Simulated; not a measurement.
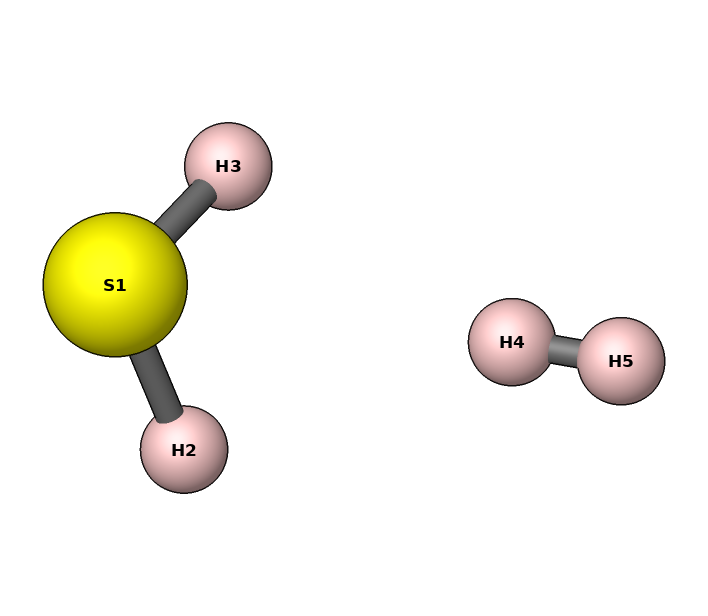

The questions are on Mulliken charges. Computed geometry: PBE-D4/def2-SVP optimisation. No frequency run is at hand to confirm it as a minimum. Properties computed with RKS PBE-D4/def2-SVP.

List the Mulliken charges.

```csv
atom,value (e)
S1,−0.12
H2,0.08
H3,0.08
H4,−0.01
H5,−0.02
```

Mulliken values depend strongly on the basis set and can even reverse the polarity of a bond.

Run time: the run behind this (5 atoms in its input) took 6.5 s (wall time) on 2 threads of Arm Neoverse V1. The host was shared, so the time is rough. The program was a development build.
